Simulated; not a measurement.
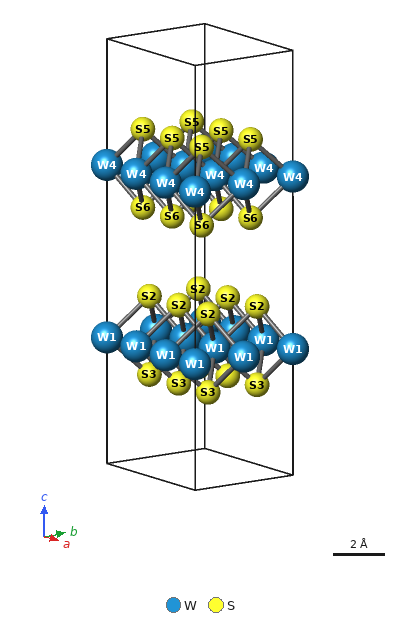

Fig. 1: The structure (ball-and-stick view of the 3 × 2 repeat of the cell, with the vacuum cut short, seen slightly off an axis; atoms are numbered from 1 in the order of the input). An atom can appear more than once, as a periodic image.

## WS$_{2}$: a changed input and its effect

System: WS$_{2}$ (slab, 6 atoms in the cell).
Method of run 1: DFT PBE+D3(BJ), scalar-relativistic, plane waves, PAW, PAW set soft_1, no spin polarisation.

Text and figures count atoms from 1; the logs count them from 0 in places.

Input, run 1:
```yaml
crystal:
  lattice:
    - [3.1595945778, 0.0, 0.0]
    - [-1.5797972889, 2.7362891701, 0.0]
    - [0.0, 0.0, 23.8037625957]
  atoms:
    - { symbol: W, position: [0.0, 0.0, 0.2552512707] }
    - { symbol: S, position: [0.3333333333, 0.6666666667, 0.3214567977] }
    - { symbol: S, position: [0.3333333333, 0.6666666667, 0.1890457436] }
    - { symbol: W, position: [1.0, 2.0, 0.5468808511] }
    - { symbol: S, position: [0.6666666667, 1.3333333333, 0.6130863781] }
    - { symbol: S, position: [0.6666666667, 1.3333333333, 0.480675324] }
basis:
  ecutwfc: 420
kpoints:
  mp_grid: { grid: [9, 9, 1] }
hamiltonian:
  xc: pbe
  pseudopotentials: { kind: paw, paw: { folder: soft_1 } }
  dispersion: d3bj
scf:
  occupations: { method: gaussian, width: 0.05 }
output:
  forces: true
  eigenvalues: true
efield:
  axis: 3
  dipole_correction: true
  ramp_width: 0.04
```

Launched with:
```bash
dft run input.yaml --threads 1 --pin off --max-ram 3072MiB --backend cpu --events-out ev --progress --plain --runs-dir out
```

Hardware: 1 thread of Arm Neoverse V1, 24 GiB of memory available, shared host.

Output, shortened to warnings, some set-up lines, iterations and results (run 1):
```
Basis set: ecut = 420 eV, 3979 PW (Γ), exchange–correlation on 48×48×320 points (8 copies of the dense FFT grid, shifted against one another)
Symmetry: 6 space group operations
k-points: 12 of 81 (time reversal used)
Initial density: superposition of atomic densities (neutral atoms: chi_scale 0, normalization atom)
[...]
SCF iter   1: F=—  HF=-24387.941039 eV  |F-HF|=—  |Δ(HF+E_count)|=         —  Δρ=3.41e-2  dr2=2.73e0  ethr=3.10e-3  p=0.000 e·Å  D=4.14e-7 V/Å  ΔV_dip=-0.00 eV  …
SCF iter   2: F=—  HF=-24387.198215 eV  |F-HF|=—  |Δ(HF+E_count)|=   7.43e-1  Δρ=1.50e-2  dr2=5.33e-1  ethr=3.10e-3  p=0.000 e·Å  D=1.56e-4 V/Å  ΔV_dip=-0.00 eV  …
SCF iter   3: F=—  HF=-24387.255266 eV  |F-HF|=—  |Δ(HF+E_count)|=   5.71e-2  Δρ=1.25e-2  dr2=9.24e-1  ethr=1.02e-3  p=0.000 e·Å  D=1.97e-5 V/Å  ΔV_dip=-0.00 eV  …
SCF iter   4: F=—  HF=-24387.116476 eV  |F-HF|=—  |Δ(HF+E_count)|=   1.39e-1  Δρ=5.56e-3  dr2=5.28e-2  ethr=1.02e-3  p=0.000 e·Å  D=3.88e-5 V/Å  ΔV_dip=-0.00 eV  …
SCF iter   5: F=—  HF=-24387.130331 eV  |F-HF|=—  |Δ(HF+E_count)|=   1.39e-2  Δρ=2.87e-3  dr2=2.16e-1  ethr=1.02e-4  p=-0.000 e·Å  D=-7.09e-5 V/Å  ΔV_dip=0.00 eV  …
SCF iter   6: F=—  HF=-24387.110326 eV  |F-HF|=—  |Δ(HF+E_count)|=   2.00e-2  Δρ=5.01e-4  dr2=1.48e-3  ethr=1.02e-4  p=-0.000 e·Å  D=-1.63e-5 V/Å  ΔV_dip=0.00 eV  …
SCF iter   7: F=—  HF=-24387.110314 eV  |F-HF|=—  |Δ(HF+E_count)|=   1.19e-5  Δρ=1.11e-4  dr2=4.99e-5  ethr=2.85e-6  p=-0.000 e·Å  D=-9.75e-6 V/Å  ΔV_dip=0.00 eV  …
SCF iter   8: F=—  HF=-24387.110240 eV  |F-HF|=—  |Δ(HF+E_count)|=   7.42e-5  Δρ=4.23e-5  dr2=6.70e-6  ethr=9.60e-8  p=0.000 e·Å  D=2.25e-5 V/Å  ΔV_dip=-0.00 eV  …
SCF iter   9: F=—  HF=-24387.110240 eV  |F-HF|=—  |Δ(HF+E_count)|=   1.30e-7  Δρ=2.81e-5  dr2=6.88e-6  ethr=1.29e-8  p=-0.000 e·Å  D=-1.38e-4 V/Å  ΔV_dip=0.00 eV  …
SCF iter  10: F=—  HF=-24387.110239 eV  |F-HF|=—  |Δ(HF+E_count)|=   6.25e-7  Δρ=1.53e-5  dr2=2.86e-6  ethr=1.29e-8  p=0.000 e·Å  D=1.50e-4 V/Å  ΔV_dip=-0.00 eV  …
SCF iter  11: F=—  HF=-24387.110239 eV  |F-HF|=—  |Δ(HF+E_count)|=   2.99e-7  Δρ=9.81e-6  dr2=6.18e-7  ethr=5.51e-9  p=-0.000 e·Å  D=-2.67e-5 V/Å  ΔV_dip=0.00 eV  …
SCF iter  12: F=-24387.110239 eV  HF=-24387.110239 eV  |F-HF|=4.26e-8  |Δ(HF+E_count)|=   8.51e-8  Δρ=4.70e-6  dr2=6.04e-8  ethr=1.92e-10  p=-0.000 e·Å  D=-4.70e-6 V/Å  …
SCF 1 converged in 12 iterations: F = -24387.110239 eV  dr2 = 6.04e-8
SCF converged after 12 iterations
Free energy (F): -24387.110239 eV
Harris-Foulkes:  -24387.110239 eV  (|F-HF|=4.26e-8)
Internal energy: -24387.110239 eV  (E = F + TS)
E sigma→0 (E₀):  -24387.110239 eV
Fermi energy:    3.964000 eV
Dipole field:    D = 0.000046 V/Å  (p = 0.000053 e·Å, saw-weighted, corrected)
Work function:   Φ+ = 4.6877 eV   Φ− = 4.6888 eV
Levels:          The Fermi level and band energies are counted from a zero that moves with the ramp; work functions are not
--- Per-component energies (eV) ---
  E_band       = -794.368086
  E_kinetic    = 1268.453911
  E_local      = -28588.462316  (includes V_loc(G=0)·N_el)
  E_nonlocal   = 87.595834
  E_hartree    = 13797.640794
  E_xc         = -891.830363
  E_vxc        = -794.740666  (∫ρ·V_xc dr)
  E_paw        = -19589.381137  (= ΣΔE_a)
  E_vpaw       = -362.499716  (= ΣTr[D̂ρ^β])
  E_aug_tail   = 0.000309  (compensation charges beyond the density's cutoff)
  E_efield     = 0.000000  (sawtooth field / dipole correction)
  E_vefield    = 0.000000  (∫n·V_field dr)
  E_ewald      = 9530.933546
  E_disp       = -2.060818  (pairwise vdW)
  E_smearing   = -0.000000  (= −TS)
  E_closure    = -0.000000  (closes the sum)
  Σ components = -24387.110239   (vs F -24387.110239, Δ=0.00e0)
--- Forces (eV/Å), atoms counted from 1 ---
  atom   1  W      0.00000000     0.00000000     0.04249051
  atom   2  S     -0.00000000     0.00000000     0.06903057
  atom   3  S      0.00000000    -0.00000000     0.00381147
  atom   4  W      0.00000000    -0.00000000    -0.04251683
  atom   5  S      0.00000000     0.00000000    -0.00371467
  atom   6  S     -0.00000000     0.00000000    -0.06912321
  max |Σ_I F_I| component: 2.22e-5 eV/Å
```

The input of run 2 differs as follows (lines with − go, lines with + come):
```diff
-    - { symbol: W, position: [1.0, 2.0, 0.5468808511] }
-    - { symbol: S, position: [0.6666666667, 1.3333333333, 0.6130863781] }
-    - { symbol: S, position: [0.6666666667, 1.3333333333, 0.480675324] }
+    - { symbol: W, position: [0.6666666667, 1.8333333333, 0.5468808511] }
+    - { symbol: S, position: [0.3333333333, 1.1666666667, 0.6130863781] }
+    - { symbol: S, position: [0.3333333333, 1.1666666667, 0.480675324] }
```

Predict how the results change.

With the same functional and potentials, run 2 lies 0.07 meV per atom lower. The number of SCF iterations is the same. The irreducible k-points go from 12 to 25. On the same kind of shared host run 2 took about 2.3 times as long.

Output, shortened to warnings, some set-up lines, iterations and results (run 2):
```
Basis set: ecut = 420 eV, 3979 PW (Γ), exchange–correlation on 48×48×320 points (8 copies of the dense FFT grid, shifted against one another)
Symmetry: 2 space group operations
k-points: 25 of 81 (time reversal used)
Initial density: superposition of atomic densities (neutral atoms: chi_scale 0, normalization atom)
[...]
SCF iter   1: F=—  HF=-24387.941276 eV  |F-HF|=—  |Δ(HF+E_count)|=         —  Δρ=3.41e-2  dr2=2.73e0  ethr=3.10e-3  p=0.000 e·Å  D=4.14e-7 V/Å  ΔV_dip=-0.00 eV  …
SCF iter   2: F=—  HF=-24387.198921 eV  |F-HF|=—  |Δ(HF+E_count)|=   7.42e-1  Δρ=1.50e-2  dr2=5.34e-1  ethr=3.10e-3  p=0.000 e·Å  D=9.94e-5 V/Å  ΔV_dip=-0.00 eV  …
SCF iter   3: F=—  HF=-24387.256745 eV  |F-HF|=—  |Δ(HF+E_count)|=   5.78e-2  Δρ=1.25e-2  dr2=9.27e-1  ethr=1.03e-3  p=0.000 e·Å  D=1.09e-4 V/Å  ΔV_dip=-0.00 eV  …
SCF iter   4: F=—  HF=-24387.117105 eV  |F-HF|=—  |Δ(HF+E_count)|=   1.40e-1  Δρ=5.56e-3  dr2=5.44e-2  ethr=1.03e-3  p=-0.000 e·Å  D=-9.23e-5 V/Å  ΔV_dip=0.00 eV  …
SCF iter   5: F=—  HF=-24387.135880 eV  |F-HF|=—  |Δ(HF+E_count)|=   1.88e-2  Δρ=3.20e-3  dr2=2.71e-1  ethr=1.05e-4  p=0.001 e·Å  D=5.57e-4 V/Å  ΔV_dip=-0.01 eV  …
SCF iter   6: F=—  HF=-24387.110672 eV  |F-HF|=—  |Δ(HF+E_count)|=   2.52e-2  Δρ=7.31e-4  dr2=6.99e-4  ethr=1.05e-4  p=-0.000 e·Å  D=-3.17e-5 V/Å  ΔV_dip=0.00 eV  …
SCF iter   7: F=—  HF=-24387.110743 eV  |F-HF|=—  |Δ(HF+E_count)|=   7.10e-5  Δρ=2.05e-4  dr2=2.51e-4  ethr=1.34e-6  p=0.000 e·Å  D=1.69e-4 V/Å  ΔV_dip=-0.00 eV  …
SCF iter   8: F=—  HF=-24387.110703 eV  |F-HF|=—  |Δ(HF+E_count)|=   4.02e-5  Δρ=7.21e-5  dr2=3.63e-5  ethr=4.82e-7  p=-0.001 e·Å  D=-4.74e-4 V/Å  ΔV_dip=0.01 eV  …
SCF iter   9: F=—  HF=-24387.110637 eV  |F-HF|=—  |Δ(HF+E_count)|=   6.55e-5  Δρ=6.27e-5  dr2=4.42e-5  ethr=6.99e-8  p=0.001 e·Å  D=6.18e-4 V/Å  ΔV_dip=-0.01 eV  …
SCF iter  10: F=—  HF=-24387.110632 eV  |F-HF|=—  |Δ(HF+E_count)|=   5.85e-6  Δρ=1.73e-5  dr2=4.59e-7  ethr=6.99e-8  p=0.000 e·Å  D=2.84e-5 V/Å  ΔV_dip=-0.00 eV  …
SCF iter  11: F=—  HF=-24387.110632 eV  |F-HF|=—  |Δ(HF+E_count)|=   1.51e-7  Δρ=8.19e-6  dr2=5.05e-7  ethr=1.92e-10  p=-0.000 e·Å  D=-1.12e-6 V/Å  ΔV_dip=0.00 eV  …
SCF iter  12: F=-24387.110632 eV  HF=-24387.110632 eV  |F-HF|=7.94e-8  |Δ(HF+E_count)|=   6.24e-8  Δρ=4.16e-6  dr2=9.46e-8  ethr=1.92e-10  p=-0.000 e·Å  D=-1.01e-6 V/Å  …
SCF 1 converged in 12 iterations: F = -24387.110632 eV  dr2 = 9.46e-8
SCF converged after 12 iterations
Free energy (F): -24387.110632 eV
Harris-Foulkes:  -24387.110632 eV  (|F-HF|=7.94e-8)
Internal energy: -24387.110632 eV  (E = F + TS)
E sigma→0 (E₀):  -24387.110632 eV
Fermi energy:    3.964385 eV
Dipole field:    D = 0.000006 V/Å  (p = 0.000007 e·Å, saw-weighted, corrected)
Work function:   Φ+ = 4.6877 eV   Φ− = 4.6878 eV
Levels:          The Fermi level and band energies are counted from a zero that moves with the ramp; work functions are not
--- Per-component energies (eV) ---
  E_band       = -794.371987
  E_kinetic    = 1268.449168
  E_local      = -28588.557479  (includes V_loc(G=0)·N_el)
  E_nonlocal   = 87.596001
  E_hartree    = 13797.698946
  E_xc         = -891.828746
  E_vxc        = -794.738910  (∫ρ·V_xc dr)
  E_paw        = -19589.381880  (= ΣΔE_a)
  E_vpaw       = -362.500537  (= ΣTr[D̂ρ^β])
  E_aug_tail   = 0.000309  (compensation charges beyond the density's cutoff)
  E_efield     = 0.000000  (sawtooth field / dipole correction)
  E_vefield    = 0.000000  (∫n·V_field dr)
  E_ewald      = 9530.973764
  E_disp       = -2.060715  (pairwise vdW)
  E_smearing   = -0.000000  (= −TS)
  E_closure    = 0.000000  (closes the sum)
  Σ components = -24387.110632   (vs F -24387.110632, Δ=0.00e0)
--- Forces (eV/Å), atoms counted from 1 ---
  atom   1  W      0.00161489     0.00093236     0.04094618
  atom   2  S      0.00153054     0.00088366     0.07046922
  atom   3  S     -0.00046354    -0.00026763     0.00408404
  atom   4  W     -0.00161507    -0.00093246    -0.04093747
  atom   5  S      0.00046427     0.00026804    -0.00418331
  atom   6  S     -0.00153139    -0.00088415    -0.07037302
  max |Σ_I F_I| component: 5.64e-6 eV/Å
```

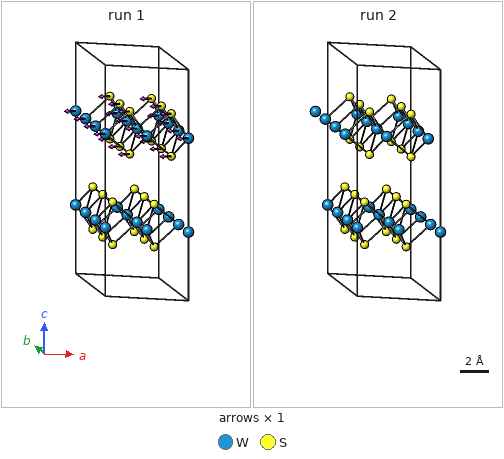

Fig. 2: The two input geometries at one scale (ball-and-stick view of the 2 × 3 repeat of the cell, with the vacuum cut short, seen slightly off an axis). The pink arrows on the first give the shifts of the atoms relative to the cell, at true length. The largest moves, 0.91 Å, are those of W and S atoms. Largest moves by element: S 0.91 Å, W 0.91 Å. The lattice vectors keep their values.

The two runs side by side:

| quantity | run 1 | run 2 |
| --- | --- | --- |
| outcome | converged | converged |
| free energy per atom (eV) | −4064.5184 | −4064.5184 |
| gap on the mesh (eV) | 1.84 | 1.84 |
| work function (eV) | 4.69 | 4.69 |
| largest force (eV/Å) | 0.069 | 0.070 |
| SCF iterations | 12 | 12 |
| irreducible k-points | 12 | 25 |
| plane waves at Γ | 3979 | 3979 |
| wall time (shared host) | 12 s | 28 s |

For both runs: Spin–orbit coupling is left out, which matters for W.
